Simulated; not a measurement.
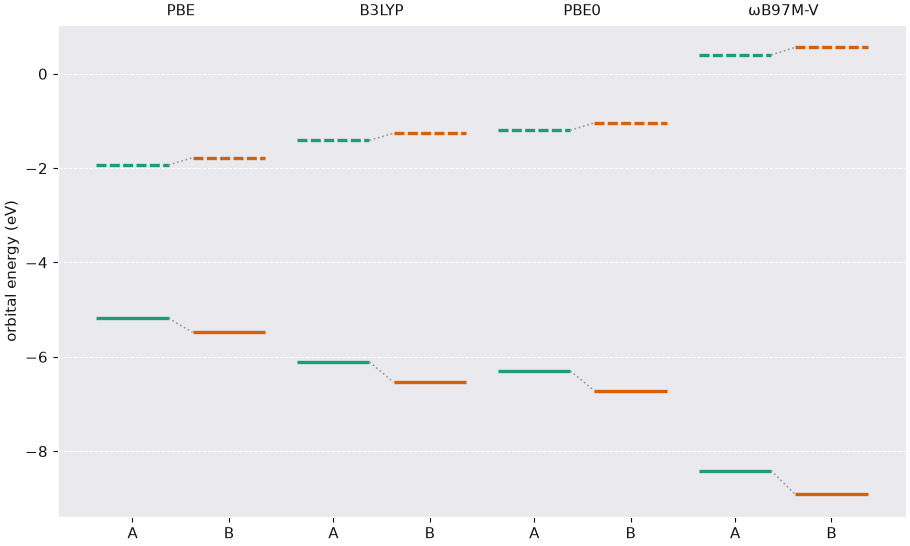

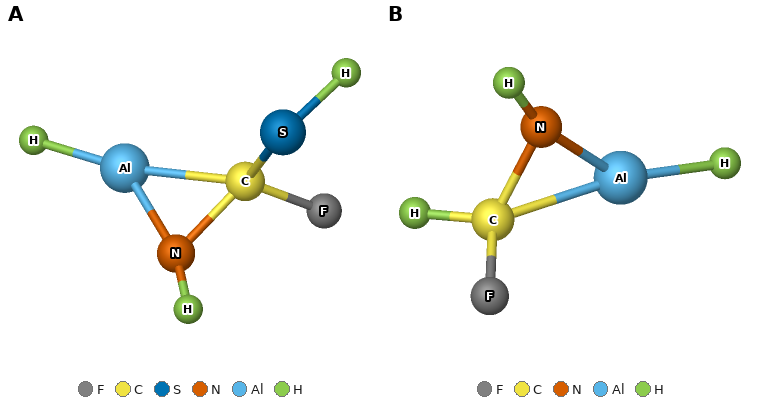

One change: A, CH₃AlFNS (SMILES F[C@]1(S)[NH][AlH]1), becomes B, CH₃AlFN (SMILES F[C@H]1[NH][AlH]1). SH on C is replaced by H. HOMO (solid) and LUMO (dashed) computed in def2-TZVPP at PBE0-D4/def2-TZVP geometries, both minima by their frequencies, gas phase. Empty levels above zero depend strongly on the basis.

> What does the change do to HOMO and LUMO?

PBE: the HOMO falls by 0.30 eV, the LUMO rises by 0.15 eV, and the separation goes from 3.25 to 3.70 eV. B3LYP: the HOMO falls by 0.43 eV, the LUMO rises by 0.15 eV, and the separation goes from 4.70 to 5.28 eV. PBE0: the HOMO falls by 0.42 eV, the LUMO rises by 0.16 eV, and the separation goes from 5.10 to 5.68 eV. ωB97M-V: the HOMO falls by 0.51 eV, the LUMO rises by 0.16 eV, and the separation goes from 8.81 to 9.48 eV.

> Do the functionals agree on the effect?

They agree on the direction for both levels; the HOMO shift lies between −0.51 and −0.30 eV and the LUMO shift between 0.15 and 0.16 eV, while the separations themselves differ by up to 5.8 eV between functionals.
